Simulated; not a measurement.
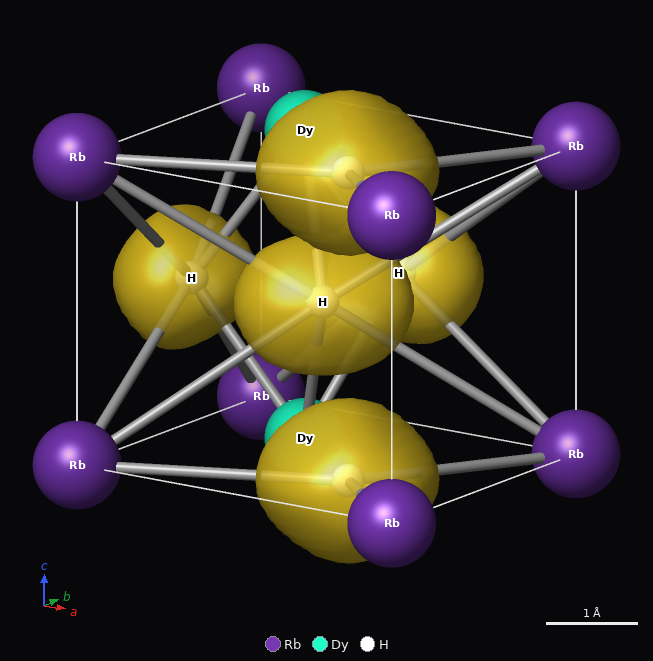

Figure 1: RbDyH4. Isosurface of the electron localisation function at 0.8 (yellow), seen slightly off an axis. Core shells and regions of very low density are left out. Sticks mark near contacts.

Space group P-6m2; a structure generated by program, which may or may not match a known phase; computed without spin polarisation; no Hubbard U on the f states and no spin–orbit coupling.

All numbers below come from an electronic-structure code, DFT PBE, scalar-relativistic, plane waves, PAW; 4f electrons in the core of a trivalent norm-conserving potential.

In a pseudopotential calculation such maps are meaningful between the atoms, not at the nuclei.

### What do the ELF domains correspond to?

The surface consists of four regions around hydrogen nuclei, counted in one cell of 6 atoms. Regions shared between cells count once.

Values along some short contacts:
Dy–H (2.18 Å): the ELF climbs to about 1 towards the hydrogen (an ionic contact to a hydride ion). Rb–H (3.22 Å): the ELF climbs to about 1 towards the hydrogen.

Time and hardware: the PBE single point behind this (6 atoms in its input) needed 45 s on one thread of Intel Xeon at 2.7 GHz, with a peak memory of 0.51 GiB. The host was shared with other jobs. The program was a development build.
